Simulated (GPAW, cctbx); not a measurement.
# Structure factors of KCdF₃ by PBE, LDA and revPBE

KCdF₃ (space group Pm3̄m, No. 221), with a = 4.428 Å. The same cell was run with PBE, LDA and revPBE in GPAW, and the bars show how far three structure factors of the conventional cell lie from those by PBE. The geometry is the one relaxed with PBE. Core electrons are frozen as in free atoms.

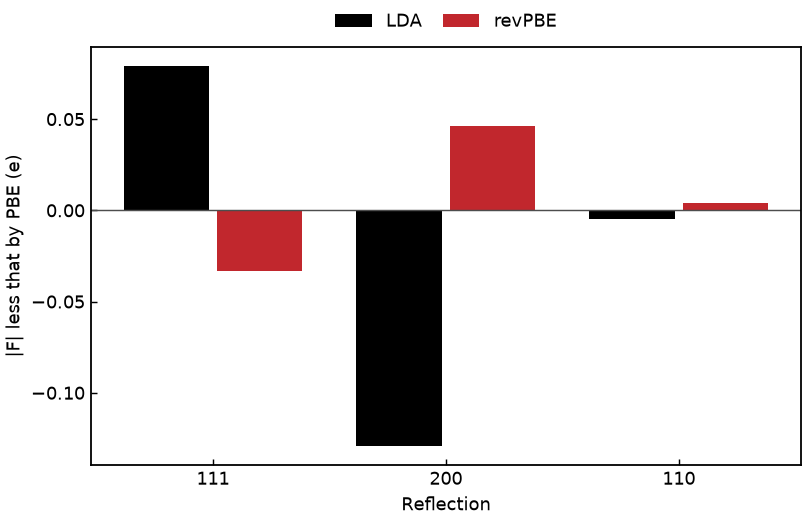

| functional | F(111) (e) | F(200) (e) | F(110) (e) |
| --- | --- | --- | --- |
| PBE | 4.376 | 69.608 | 48.563 |
| LDA | 4.455 | 69.479 | 48.558 |
| revPBE | 4.343 | 69.654 | 48.567 |

The largest difference is −0.129 e, by LDA on 200. For comparison, bonding itself changes |F| of 200 by 0.645 e with PBE, so the choice of functional is a small correction to it. The run says nothing on whether this crystal structure is the stable one.

Unless a measurement is named, the values are calculated.

Run times and hardware (KCdF3), on shared hosts:

| program | run | level | atoms | k-mesh | cutoff | hardware | wall time |
| --- | --- | --- | --- | --- | --- | --- | --- |
| GPAW | SCF and density | PBE | 5 | 4×4×4 | 550 eV | 4 MPI ranks of Arm Neoverse V2 | 6 s |
| GPAW | SCF and density | LDA | 5 | 4×4×4 | 550 eV | 4 MPI ranks of Arm Neoverse V2 | 5.6 s |
| GPAW | SCF and density | revPBE | 5 | 4×4×4 | 550 eV | 4 MPI ranks of Arm Neoverse V2 | 6.2 s |
| cctbx | structure factors | – | – | – | – | 1 thread of Arm Neoverse V2 | 0.23 s |

Each time is that of one step. Some steps read the files of earlier runs, which need not all be listed here.
